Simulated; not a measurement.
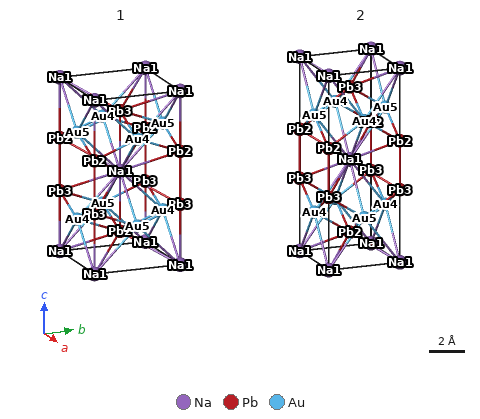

Two geometries of a crystal of NaPb$_{2}$Au$_{2}$ (built on the ThCr2Si2 type) (coarse preliminary run), drawn at one scale. One is the start of a relaxation, the other its converged end. A ball-and-stick model of the conventional cell (2 times the calculation's cell), seen slightly off an axis. Lengths and directions refer to the drawn axes.

Method: DFT PBE, scalar-relativistic, plane waves, PAW. (plane-wave cutoff 420 eV; k-point mesh 6 × 6 × 6; occupations gaussian; smearing width 0.1 eV; no spin polarisation; cell and atoms relaxed; force threshold 0.04 eV/Å; at most 70 steps)

Which of the two is the end point?

Structure 1 is the relaxed one. Case: ThCr2Si2 type (I4/mmm, No. 139). The largest moves relative to the cell, 0.28 Å, are those of Pb2 and Pb3. Pb3 goes along −c. Na and Au stay in place. The volume changes by +29.4 %, with a = b 4.466 → 5.373 Å (+20.3 %), c 11.717 → 10.473 Å (−10.6 %). Near-neighbour distances that change, for instance: Na1–Pb2 4.382 → 3.640 Å, Na1–Pb2 (another image) 3.486 → 4.121 Å, Pb2–Pb3 2.953 → 3.192 Å, Pb2–Au4 2.664 → 2.874 Å. Bond angles that change, for instance: Pb2–Au5–Pb2 113.9° → 138.3°, Au4–Pb2–Au4 113.9° → 138.3°, Pb3–Pb2–Au4 123.1° → 110.8°. The space group stays I4/mmm (No. 139). Over 11 accepted moves (14 points after the start) the energy falls by 254 meV per atom. The largest force component goes from 1.9 to 0.017 eV/Å. Pressure: 16.16 GPa at the start and −0.03 GPa at the end. The line search rejected the trial step at point 12 of the run. At 2 points the geometry stayed and the basis and grid were re-selected for the new cell (energy shift of 3.6 meV per atom at most each time). Cost: 2.1 min on 1 thread of Arm Neoverse V2, on a shared host, peak memory 0.49 GiB.
